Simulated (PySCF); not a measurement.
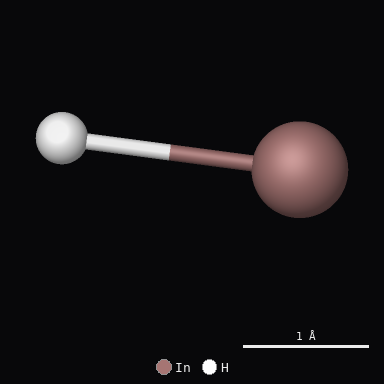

A diatomic species, drawn at its PBE/aug-cc-pVDZ(-PP) (UKS) bond length. State: charge −1, doublet. Singly occupied orbitals: π↑. Program: PySCF 2.14.0; In aug-cc-pVDZ-PP with ECP28, H aug-cc-pVDZ; scalar-relativistic core potentials.

Give the equilibrium distance, the harmonic wavenumber and the dissociation energy to ground-configuration atoms with BLYP/aug-cc-pVDZ(-PP) (UKS); CCSD(T)/aug-cc-pVDZ(-PP) (UHF); CCSD/aug-cc-pVDZ(-PP) (UHF); HF/aug-cc-pVDZ(-PP) (UHF); LDA/aug-cc-pVDZ(-PP) (UKS); MP2/aug-cc-pVDZ(-PP) (UHF); PBE/aug-cc-pVDZ(-PP) (UKS); PW91/aug-cc-pVDZ(-PP) (UKS); SCS-MP2/aug-cc-pVDZ(-PP) (UHF).

The species is InH(-).

```tsv
level	r_e (Å)	ω_e (cm⁻¹)	D_e (eV)
BLYP/aug-cc-pVDZ(-PP) (UKS)	1.937	1166	2.09
CCSD(T)/aug-cc-pVDZ(-PP) (UHF)	1.898	1239	2.14
CCSD/aug-cc-pVDZ(-PP) (UHF)	1.897	1246	2.10
HF/aug-cc-pVDZ(-PP) (UHF)	1.891	1311	2.04
LDA/aug-cc-pVDZ(-PP) (UKS)	1.891	1260	2.54
MP2/aug-cc-pVDZ(-PP) (UHF)	1.881	1301	2.26
PBE/aug-cc-pVDZ(-PP) (UKS)	1.920	1205	2.27
PW91/aug-cc-pVDZ(-PP) (UKS)	1.917	1209	2.29
SCS-MP2/aug-cc-pVDZ(-PP) (UHF)	1.891	1276	2.14
```
